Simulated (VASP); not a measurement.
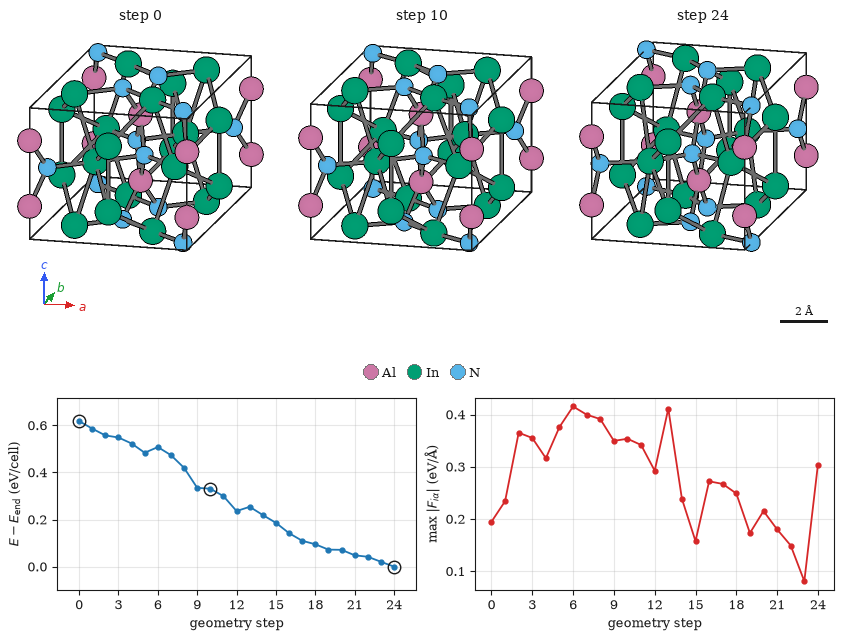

Frames of a relaxation of a crystal of AlIn$_{3}$N$_{2}$ (a generated structure, set up in Ibam), marked on the history of the run. Style: ball-and-stick. Shown: the conventional cell (2 times the calculation's cell), slightly off an axis. Lengths and directions refer to the drawn axes.

The run lets cell and atoms move.

Theory: Kohn-Sham DFT of a periodic cell, PBE, VASP PAW PBE potentials, recommended (VASP 6.6.1).

The input:
```
PREC     = Accurate       # precision mode
ENCUT    = 520            # plane-wave cutoff, eV
EDIFF    = 1E-6           # SCF threshold, eV
ISMEAR   = 0              # smearing method
SIGMA    = 0.1            # smearing width, eV
LREAL    = False          # projectors in reciprocal space
LASPH    = True           # aspherical terms in the spheres
NELM     = 120            # most SCF steps
ALGO     = Normal         # electronic algorithm
ISIF     = 3              # what is computed and relaxed
LWAVE    = False          # write WAVECAR
LCHARG   = False          # write CHGCAR
GGA      = PE             # functional
IBRION   = 2              # ionic algorithm
NSW      = 90             # ionic steps
EDIFFG   = -0.01          # ionic threshold
KPAR     = 8
```

Command:
```bash
cat potpaw_PBE.64/Al/POTCAR potpaw_PBE.64/In_d/POTCAR potpaw_PBE.64/N/POTCAR > POTCAR
mpirun -np 8 vasp_std > vasp.out
```

> What happens along the run?

The run was cut off at its time limit before the relaxation converged, so the last structure is only a point on the way. The energy falls by 0.618 eV per cell of the calculation in 24 geometry steps. Largest force component: 0.19 eV/Å at the start, 0.3 eV/Å at the end. Pressure: −0.73 GPa at the start and −0.41 GPa at the end. The largest moves relative to the cell, 0.46 Å, are those of N atoms. Largest moves by element: N 0.46 Å, In 0.35 Å. Al stays in place. The drawn cell changes as follows: a 7.030 → 6.837 Å (−2.8 %), b 10.734 → 10.261 Å (−4.4 %), c 5.874 → 6.118 Å (+4.1 %); the volume changes by −3.2 %. Among the contacts that change: In–In 3.276 → 3.022 Å, In–N 2.358 → 2.188 Å, In–In 2.937 → 3.059 Å, In–In 3.092 → 3.207 Å. Among the angles between lasting bonds that change: N–Al–N 151.0° → 177.9°, N–In–N 178.3° → 155.9°, In–In–N 77.3° → 96.0°. The space group stays Ibam (No. 72). From step 0 to 10: N atoms move most (0.13 Å), volume −2.2 %, energy −0.287 eV per cell of the calculation. From step 10 to 24: N atoms move most (0.37 Å), volume −1.0 %, energy −0.331 eV per cell of the calculation.

The PBE cell relaxation behind this (12 atoms in its input) was stopped at its time limit after 68 min of wall time on 8 MPI ranks of Intel Xeon Platinum 8488C (Sapphire Rapids). The host was shared with other jobs, which can slow a run.
